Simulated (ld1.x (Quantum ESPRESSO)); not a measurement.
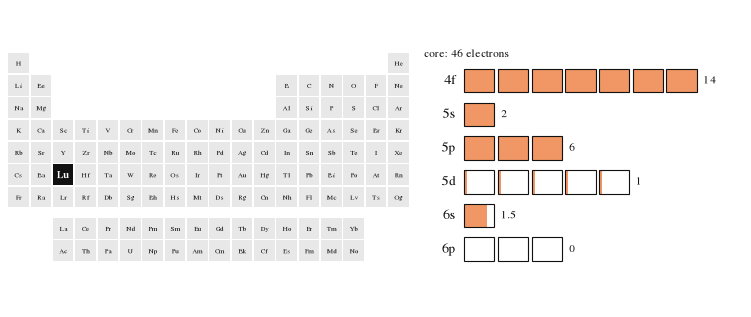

Left, the place of lutetium in the periodic table; right, the valence shells of the reference configuration: a box for each of the 2l + 1 orbitals, shaded by the share of the shell that is filled, with the electron count at the right.

**Lu: pseudopotential generation (part 1 of 2)**

- system: lutetium (Lu, Z = 71), core [Kr] 4d10, reference valence 4f14 5s2 5p6 5d1 6s1.5 6p0 (an ion of charge +0.5), valence charge 25.
- method: PAW potential, LDA (PZ), scalar-relativistic, made with ld1.x (Quantum ESPRESSO) 7.5

Summary:

- outcome: generated, but the overlap operator is not positive, so unusable
- largest excitation error: -65 meV (all-electron minus pseudo) for 4f14 5s2 5p5 5d1 6s2 6p0, out of 7 test configurations
- lowest eigenvalue of the overlap operator S in a Bessel basis (separate test): -0.35 (p channel); it is negative, so in a basis up to 400 Ry S is not positive definite
- range over which the phases arctan(r u′/u) at the test radius agree within 0.05 rad (a looser test near the poles than one of phase shifts): s: up to about 0.8 Ry; p: between about -2.8 and 0.8 Ry; d: over the whole range computed; f: over the whole range computed
- hardware: 1 CPU thread, shared host
- wall time: 3.4 s

Remarks:

The s, p and d channels couldn't be tested for ghost states or cutoffs, since the overlap operator isn't positive definite there.

Input file:
```
 &input
   title='Lu', zed=71., rel=1, dft='PZ', iswitch=3,
   config='[Xe] 4f14 5d1 6s1.5 6p0',
   nld=4, rlderiv=2.30, eminld=-7.0, emaxld=5.0, deld=0.02
 /
 &inputp
   pseudotype=3, lpaw=.true., tm=.true., lloc=-1, rcloc=0.90,
   nlcc=.true., new_core_ps=.true.,
   which_augfun='BESSEL', rmatch_augfun=0.80,
   file_pseudopw='Lu.UPF', file_wfcaegen='ae.wfc', file_wfcncgen='nc.wfc', file_beta='beta', file_chi='chi', file_wfcusgen='us.wfc'
 /
8
5S  1  0   2.00   0.00  1.75  2.05  0.0
6S  2  0   1.50   0.00  1.75  2.05  0.0
5P  2  1   6.00   0.00  1.90  2.10  0.0
6P  3  1   0.00   0.00  1.90  2.10  0.0
5D  3  2   1.00   0.00  1.80  2.10  0.0
5D  3  2   0.00   3.60  1.80  2.10  0.0
4F  4  3  14.00   0.00  0.80  1.05  0.0
4F  4  3   0.00   3.10  0.80  1.05  0.0
 &test
   configts(1)='4f14 5s2 5p6 5d1 6s1.5 6p0'
 /
```

Input of the test run:
```
 &input
   title='Lu', zed=71., rel=1, dft='PZ', iswitch=2,
   config='[Xe] 4f14 5d1 6s1.5 6p0'
 /
 &test
   file_pseudo='Lu.UPF', nconf=10,
   configts(1)='4f14 5s2 5p6 5d1 6s1.5 6p0',
   configts(2)='4f14 5s2 5p6 5d1 6s2 6p0',
   configts(3)='4f14 5s2 5p6 5d1 6s1 6p0',
   configts(4)='4f14 5s2 5p6 5d1 6s0 6p0',
   configts(5)='4f14 5s2 5p5 5d1 6s2 6p0',
   configts(6)='4f14 5s2 5p6 5d1 6s0 6p2',
   configts(7)='4f14 5s2 5p6 5d1 6s0 6p1',
   configts(8)='4f14 5s2 5p6 5d2 6s1 6p0',
   configts(9)='4f14 5s2 5p6 5d1 6s1.5 6p0', lsdts(9)=1,
   configts(10)='4f14 5s2 5p6 5d1 6s2 6p0', lsdts(10)=1
 /
```

Run as:
```bash
ld1.x < Lu.in > Lu.out
```

Output:
```
     Program LD1 v.7.5
     --------------------------- All-electron run ----------------------------

     Lu
     scalar relativistic calculation

     atomic number is 71.00
     dft =PZ   lsd =0 sic =0 latt =0  beta=0.20 tr2=1.0E-14
     Exchange-correlation= PZ
                           (   1   1   0   0   0   0   0)
     mesh =1271 r(mesh) = 100.71756 a.u. xmin = -7.00 dx = 0.01250
     1 Ry =  13.60569312 eV, c = 137.03599908

     n l     nl                  e(Ry)          e(Ha)          e(eV)
     1 0     1S 1( 2.00)     -4644.7271     -2322.3636    -63194.7317
     2 0     2S 1( 2.00)      -790.9226      -395.4613    -10761.0504
     2 1     2P 1( 6.00)      -696.0883      -348.0441     -9470.7636
     3 0     3S 1( 2.00)      -179.3823       -89.6912     -2440.6209
     3 1     3P 1( 6.00)      -150.9287       -75.4644     -2053.4897
     4 0     4S 1( 2.00)       -35.8516       -17.9258      -487.7860
     4 1     4P 1( 6.00)       -26.5106       -13.2553      -360.6953
     3 2     3D 1(10.00)      -116.7128       -58.3564     -1587.9588
     5 0     5S 1( 2.00)        -4.7347        -2.3673       -64.4183
     5 1     5P 1( 6.00)        -2.5731        -1.2866       -35.0094
     4 2     4D 1(10.00)       -14.3276        -7.1638      -194.9364
     4 3     4F 1(14.00)        -0.9580        -0.4790       -13.0341
     5 2     5D 1( 1.00)        -0.3589        -0.1794        -4.8829
     6 0     6S 1( 1.50)        -0.5549        -0.2775        -7.5502
     6 1     6P 1( 0.00)        -0.2702        -0.1351        -3.6760

     final scf error:  1.9E-15 reached in  31 iterations

     Etot =  -29108.826110 Ry,  -14554.413055 Ha, -396045.755228 eV

     Ekin =   31803.384712 Ry,   15901.692356 Ha,  432707.092658 eV
     Encl =  -71736.318954 Ry,  -35868.159477 Ha, -976022.341463 eV
     Eh   =   11406.608927 Ry,    5703.304463 Ha,  155194.820632 eV
     Exc  =    -582.500795 Ry,    -291.250397 Ha,   -7925.327055 eV

     normalization and overlap integrals

     s(1S/1S) =  1.000000  <r> =   0.0193  <r2> =    0.0005  r(max) =   0.0121
     s(2S/2S) =  1.000000  <r> =   0.0819  <r2> =    0.0079  r(max) =   0.0698
     s(2P/2P) =  1.000000  <r> =   0.0729  <r2> =    0.0065  r(max) =   0.0564
     s(3S/3S) =  1.000000  <r> =   0.2128  <r2> =    0.0518  r(max) =   0.1969
     s(3P/3P) =  1.000000  <r> =   0.2125  <r2> =    0.0523  r(max) =   0.1944
     s(4S/4S) =  1.000000  <r> =   0.4782  <r2> =    0.2583  r(max) =   0.4437
     s(4P/4P) =  1.000000  <r> =   0.5081  <r2> =    0.2939  r(max) =   0.4664
     s(3D/3D) =  1.000000  <r> =   0.1925  <r2> =    0.0435  r(max) =   0.1572
     s(5S/5S) =  1.000000  <r> =   1.1707  <r2> =    1.5449  r(max) =   1.0380
     s(5P/5P) =  1.000000  <r> =   1.3953  <r2> =    2.2207  r(max) =   1.1910
     s(4D/4D) =  1.000000  <r> =   0.5478  <r2> =    0.3485  r(max) =   0.4782
     s(4F/4F) =  1.000000  <r> =   0.7243  <r2> =    0.6998  r(max) =   0.4664
     s(5D/5D) =  1.000000  <r> =   2.6439  <r2> =    8.6286  r(max) =   1.8218
     s(6S/6S) =  1.000000  <r> =   3.4559  <r2> =   13.5255  r(max) =   2.9663
     s(6P/6P) =  1.000000  <r> =   4.6983  <r2> =   25.1178  r(max) =   4.0041

     ------------------------ End of All-electron run ------------------------

     --------------------- Generating PAW atomic setup --------------------

      Generating local potential from pseudized AE potential:
      Matching radius rcloc =   0.9000

      Local pseudo, rcloc= 0.893 Estimated cut-off energy=    31.02 Ry

      Computing core charge for nlcc:

       r > 0.57 : true rho core
      Core charge pseudized with two Bessel functions
      Integrated core pseudo-charge :  25.75
      Wfc-us  5S rcutus= 2.039  Estimated cut-off energy=    13.51 Ry
      Wfc-us  6S rcutus= 2.039  Estimated cut-off energy=    27.52 Ry
      Wfc-us  5P rcutus= 2.090  Estimated cut-off energy=    19.30 Ry
      Wfc-us  6P rcutus= 2.090  Estimated cut-off energy=    35.17 Ry
      Wfc-us  5D rcutus= 2.090  Estimated cut-off energy=    25.64 Ry
      Wfc-us  5D rcutus= 2.090  Estimated cut-off energy=    46.81 Ry
      Wfc-us  4F rcutus= 1.038  Estimated cut-off energy=   147.17 Ry
      Wfc-us  4F rcutus= 1.038  Estimated cut-off energy=   241.09 Ry

     Required augmentation: BESSEL   radius:    0.800000
     Suggested rho cutoff for augmentation: 236.56 Ry

     Estimated PAW energy =-1062.138462 Ryd

     The PAW screened D coefficients
    17.92659    13.13116     0.00000     0.00000     0.00000     0.00000
     0.00000     0.00000
    13.13116     8.88002     0.00000     0.00000     0.00000     0.00000
     0.00000     0.00000
     0.00000     0.00000     3.08669     2.10221     0.00000     0.00000
     0.00000     0.00000
     0.00000     0.00000     2.10221     1.09193     0.00000     0.00000
     0.00000     0.00000
     0.00000     0.00000     0.00000     0.00000     0.36297     0.90154
     0.00000     0.00000
     0.00000     0.00000     0.00000     0.00000     0.90154     1.45079
     0.00000     0.00000
     0.00000     0.00000     0.00000     0.00000     0.00000     0.00000
    -3.35782    -2.15798
     0.00000     0.00000     0.00000     0.00000     0.00000     0.00000
    -2.15798    -4.22059

     The PAW descreened D coefficients (US)
    -2.00023    -9.84768     0.00000     0.00000     0.00000     0.00000
     0.00000     0.00000
    -9.84768    -7.36917     0.00000     0.00000     0.00000     0.00000
     0.00000     0.00000
     0.00000     0.00000     5.25843    -4.38598     0.00000     0.00000
     0.00000     0.00000
     0.00000     0.00000    -4.38598    -3.41294     0.00000     0.00000
     0.00000     0.00000
     0.00000     0.00000     0.00000     0.00000     0.31910    -3.45169
     0.00000     0.00000
     0.00000     0.00000     0.00000     0.00000    -3.45169   -11.40629
     0.00000     0.00000
     0.00000     0.00000     0.00000     0.00000     0.00000     0.00000
    22.68095     9.02874
     0.00000     0.00000     0.00000     0.00000     0.00000     0.00000
     9.02874    -1.98144

     ------------------- End of pseudopotential generation -------------------

     --------------------------- All-electron run ----------------------------

     Lu
     scalar relativistic calculation

     atomic number is 71.00
     dft = SLA  PZ   NOGX NOGC   lsd =0 sic =0 latt =0  beta=0.20 tr2=1.0E-14
     Exchange-correlation=  SLA  PZ   NOGX NOGC
                           (   1   1   0   0   0   0   0)
     mesh =1271 r(mesh) = 100.71756 a.u. xmin = -7.00 dx = 0.01250
     1 Ry =  13.60569312 eV, c = 137.03599908

     n l     nl                  e(Ry)          e(Ha)          e(eV)
     1 0     1S 1( 2.00)     -4644.7271     -2322.3636    -63194.7317
     2 0     2S 1( 2.00)      -790.9226      -395.4613    -10761.0504
     2 1     2P 1( 6.00)      -696.0883      -348.0441     -9470.7636
     3 0     3S 1( 2.00)      -179.3823       -89.6912     -2440.6209
     3 1     3P 1( 6.00)      -150.9287       -75.4644     -2053.4897
     4 0     4S 1( 2.00)       -35.8516       -17.9258      -487.7860
     4 1     4P 1( 6.00)       -26.5106       -13.2553      -360.6953
     3 2     3D 1(10.00)      -116.7128       -58.3564     -1587.9588
     5 0     5S 1( 2.00)        -4.7347        -2.3673       -64.4183
     5 1     5P 1( 6.00)        -2.5731        -1.2866       -35.0094
     4 2     4D 1(10.00)       -14.3276        -7.1638      -194.9364
     4 3     4F 1(14.00)        -0.9580        -0.4790       -13.0341
     5 2     5D 1( 1.00)        -0.3589        -0.1794        -4.8829
     6 0     6S 1( 1.50)        -0.5549        -0.2775        -7.5502
     6 1     6P 1( 0.00)        -0.2702        -0.1351        -3.6760

     final scf error:  1.9E-15 reached in  31 iterations

     Etot =  -29108.826110 Ry,  -14554.413055 Ha, -396045.755228 eV

     Ekin =   31803.384712 Ry,   15901.692356 Ha,  432707.092658 eV
     Encl =  -71736.318954 Ry,  -35868.159477 Ha, -976022.341463 eV
     Eh   =   11406.608927 Ry,    5703.304463 Ha,  155194.820632 eV
     Exc  =    -582.500795 Ry,    -291.250397 Ha,   -7925.327055 eV

     normalization and overlap integrals

     s(1S/1S) =  1.000000  <r> =   0.0193  <r2> =    0.0005  r(max) =   0.0121
     s(2S/2S) =  1.000000  <r> =   0.0819  <r2> =    0.0079  r(max) =   0.0698
     s(2P/2P) =  1.000000  <r> =   0.0729  <r2> =    0.0065  r(max) =   0.0564
     s(3S/3S) =  1.000000  <r> =   0.2128  <r2> =    0.0518  r(max) =   0.1969
     s(3P/3P) =  1.000000  <r> =   0.2125  <r2> =    0.0523  r(max) =   0.1944
     s(4S/4S) =  1.000000  <r> =   0.4782  <r2> =    0.2583  r(max) =   0.4437
     s(4P/4P) =  1.000000  <r> =   0.5081  <r2> =    0.2939  r(max) =   0.4664
     s(3D/3D) =  1.000000  <r> =   0.1925  <r2> =    0.0435  r(max) =   0.1572
     s(5S/5S) =  1.000000  <r> =   1.1707  <r2> =    1.5449  r(max) =   1.0380
     s(5P/5P) =  1.000000  <r> =   1.3953  <r2> =    2.2207  r(max) =   1.1910
     s(4D/4D) =  1.000000  <r> =   0.5478  <r2> =    0.3485  r(max) =   0.4782
     s(4F/4F) =  1.000000  <r> =   0.7243  <r2> =    0.6998  r(max) =   0.4664
     s(5D/5D) =  1.000000  <r> =   2.6439  <r2> =    8.6286  r(max) =   1.8218
     s(6S/6S) =  1.000000  <r> =   3.4559  <r2> =   13.5255  r(max) =   2.9663
     s(6P/6P) =  1.000000  <r> =   4.6983  <r2> =   25.1178  r(max) =   4.0041

     ------------------------ End of All-electron run ------------------------

     Computing logarithmic derivative in   2.29582
     Computing logarithmic derivative in   2.29582
     Computing the partial wave expansion
     R is outside the sphere for l=    0 j= 0.00
     R is outside the sphere for l=    0 j= 0.00
     R is outside the sphere for l=    1 j= 0.00
     R is outside the sphere for l=    1 j= 0.00
     R is outside the sphere for l=    2 j= 0.00
     R is outside the sphere for l=    2 j= 0.00
     R is outside the sphere for l=    3 j= 0.00
     R is outside the sphere for l=    3 j= 0.00

     ---------------------- Testing the pseudopotential ----------------------

     Lu
     scalar relativistic calculation

     atomic number is 71.00   valence charge is 25.00
     dft = SLA  PZ   NOGX NOGC   lsd =0 sic =0 latt =0  beta=0.20 tr2=1.0E-14
     mesh =1271 r(mesh) = 100.71756 xmin = -7.00 dx = 0.01250

     n l     nl             e AE (Ry)        e PS (Ry)    De AE-PS (Ry)
     4 3     4F   1(14.00)       -0.95799       -0.95795       -0.00003
     1 0     5S   1( 2.00)       -4.73465       -4.73464       -0.00001
     2 1     5P   1( 6.00)       -2.57314       -2.57312       -0.00002
     3 2     5D   1( 1.00)       -0.35889       -0.35888       -0.00001
     2 0     6S   1( 1.50)       -0.55493       -0.55494        0.00000
     3 1     6P   1( 0.00)       -0.27018       -0.27018       -0.00000

     eps = 7.8E-15  iter =  9

     Etot =  -29108.826110 Ry,  -14554.413055 Ha, -396045.755228 eV
     Etotps = -1062.138328 Ry,    -531.069164 Ha,  -14451.128149 eV

     Ekin =     986.230920 Ry,     493.115460 Ha,   13418.355247 eV
     Encl =   -1989.588195 Ry,    -994.794098 Ha,  -27069.726425 eV
     Ehrt =     523.719762 Ry,     261.859881 Ha,    7125.570358 eV
     Ecxc =    -582.500815 Ry,    -291.250407 Ha,   -7925.327329 eV
     (Ecc =    -107.208056 Ry,     -53.604028 Ha,   -1458.639907 eV)

     ---------------------- End of pseudopotential test ----------------------
```

Output of the test run (extracts):
```
     ---------------------- Testing the pseudopotential ----------------------

     Lu
     scalar relativistic calculation

     atomic number is 71.00   valence charge is 25.00
     dft =SLA  PZ   NOGX NOGC   lsd =0 sic =0 latt =0  beta=0.20 tr2=1.0E-14
     mesh =1271 r(mesh) = 100.71756 xmin = -7.00 dx = 0.01250

     n l     nl             e AE (Ry)        e PS (Ry)    De AE-PS (Ry)
     4 3     4F   1(14.00)       -0.95799       -0.95795       -0.00003
     1 0     5S   1( 2.00)       -4.73465       -4.73464       -0.00001
     2 1     5P   1( 6.00)       -2.57314       -2.57312       -0.00002
     3 2     5D   1( 1.00)       -0.35889       -0.35888       -0.00001
     2 0     6S   1( 1.50)       -0.55493       -0.55494        0.00000
     3 1     6P   1( 0.00)       -0.27018       -0.27018       -0.00000

     eps = 7.8E-15  iter =  9

     Etot =  -29108.826110 Ry,  -14554.413055 Ha, -396045.755227 eV
     Etotps = -1062.138328 Ry,    -531.069164 Ha,  -14451.128149 eV

     Ekin =     986.230920 Ry,     493.115460 Ha,   13418.355245 eV
     Encl =   -1989.588195 Ry,    -994.794098 Ha,  -27069.726423 eV
     Ehrt =     523.719762 Ry,     261.859881 Ha,    7125.570358 eV
     Ecxc =    -582.500815 Ry,    -291.250407 Ha,   -7925.327329 eV
     (Ecc =    -107.208056 Ry,     -53.604028 Ha,   -1458.639907 eV)

     ---------------------- End of pseudopotential test ----------------------

     ---------------------- Testing the pseudopotential ----------------------

     Lu
     scalar relativistic calculation

     atomic number is 71.00   valence charge is 25.00
     dft =SLA  PZ   NOGX NOGC   lsd =0 sic =0 latt =0  beta=0.20 tr2=1.0E-14
     mesh =1271 r(mesh) = 100.71756 xmin = -7.00 dx = 0.01250

     n l     nl             e AE (Ry)        e PS (Ry)    De AE-PS (Ry)
     4 3     4F   1(14.00)       -0.72079       -0.72322        0.00243
     1 0     5S   1( 2.00)       -4.49721       -4.49725        0.00005
     2 1     5P   1( 6.00)       -2.33576       -2.33593        0.00016
     3 2     5D   1( 1.00)       -0.14105       -0.14116        0.00011
     2 0     6S   1( 2.00)       -0.35336       -0.35317       -0.00019
     3 1     6P   1( 0.00)       -0.10286       -0.10285       -0.00001

     eps = 2.3E-15  iter = 28

     Etot =  -29109.052365 Ry,  -14554.526183 Ha, -396048.833585 eV
     Etotps = -1062.364620 Ry,    -531.182310 Ha,  -14454.207011 eV
     dEtot_ae =      -0.226255 Ry
     dEtot_ps =      -0.226292 Ry,   Delta E=       0.000037 Ry

     Ekin =     986.022132 Ry,     493.011066 Ha,   13415.514541 eV
     Encl =   -1995.261225 Ry,    -997.630613 Ha,  -27146.911931 eV
     Ehrt =     529.520228 Ry,     264.760114 Ha,    7204.489720 eV
     Ecxc =    -582.645755 Ry,    -291.322877 Ha,   -7927.299341 eV
     (Ecc =    -107.208056 Ry,     -53.604028 Ha,   -1458.639907 eV)

     ---------------------- End of pseudopotential test ----------------------

     ---------------------- Testing the pseudopotential ----------------------

     Lu
     scalar relativistic calculation

     atomic number is 71.00   valence charge is 25.00
     dft =SLA  PZ   NOGX NOGC   lsd =0 sic =0 latt =0  beta=0.20 tr2=1.0E-14
     mesh =1271 r(mesh) = 100.71756 xmin = -7.00 dx = 0.01250

     n l     nl             e AE (Ry)        e PS (Ry)    De AE-PS (Ry)
     4 3     4F   1(14.00)       -1.22190       -1.21884       -0.00306
     1 0     5S   1( 2.00)       -4.99902       -4.99896       -0.00006
     2 1     5P   1( 6.00)       -2.83679       -2.83661       -0.00018
     3 2     5D   1( 1.00)       -0.59913       -0.59901       -0.00011
     2 0     6S   1( 1.00)       -0.77129       -0.77160        0.00031
     3 1     6P   1( 0.00)       -0.45342       -0.45334       -0.00008

     eps = 2.5E-15  iter = 27

     Etot =  -29108.495180 Ry,  -14554.247590 Ha, -396041.252695 eV
     Etotps = -1061.807205 Ry,    -530.903603 Ha,  -14446.622992 eV
     dEtot_ae =       0.330930 Ry
     dEtot_ps =       0.331123 Ry,   Delta E=      -0.000193 Ry

     Ekin =     986.450755 Ry,     493.225378 Ha,   13421.346260 eV
     Encl =   -1983.310217 Ry,    -991.655108 Ha,  -26984.310175 eV
     Ehrt =     517.396468 Ry,     258.698234 Ha,    7039.537569 eV
     Ecxc =    -582.344212 Ry,    -291.172106 Ha,   -7923.196646 eV
     (Ecc =    -107.208056 Ry,     -53.604028 Ha,   -1458.639907 eV)

     ---------------------- End of pseudopotential test ----------------------

     ---------------------- Testing the pseudopotential ----------------------

     Lu
     scalar relativistic calculation

     atomic number is 71.00   valence charge is 25.00
     dft =SLA  PZ   NOGX NOGC   lsd =0 sic =0 latt =0  beta=0.20 tr2=1.0E-14
     mesh =1271 r(mesh) = 100.71756 xmin = -7.00 dx = 0.01250

     n l     nl             e AE (Ry)        e PS (Ry)    De AE-PS (Ry)
     4 3     4F   1(14.00)       -1.81128       -1.79860       -0.01268  !
     1 0     5S   1( 2.00)       -5.58983       -5.58866       -0.00117
     2 1     5P   1( 6.00)       -3.42411       -3.42296       -0.00115
     3 2     5D   1( 1.00)       -1.12740       -1.12672       -0.00069
     2 0     6S   1( 0.00)       -1.22572       -1.22666        0.00095
     3 1     6P   1( 0.00)       -0.83834       -0.83637       -0.00197

     eps = 4.5E-15  iter = 26

     Etot =  -29107.497667 Ry,  -14553.748834 Ha, -396027.680838 eV
     Etotps = -1060.808690 Ry,    -530.404345 Ha,  -14433.037497 eV
     dEtot_ae =       1.328443 Ry
     dEtot_ps =       1.329638 Ry,   Delta E=      -0.001195 Ry

     Ekin =     987.130424 Ry,     493.565212 Ha,   13430.593615 eV
     Encl =   -1969.627102 Ry,    -984.813551 Ha,  -26798.141921 eV
     Ehrt =     503.722064 Ry,     251.861032 Ha,    6853.487825 eV
     Ecxc =    -582.034075 Ry,    -291.017038 Ha,   -7918.977016 eV
     (Ecc =    -107.208056 Ry,     -53.604028 Ha,   -1458.639907 eV)

     ---------------------- End of pseudopotential test ----------------------
```

(Continued in part 2.)
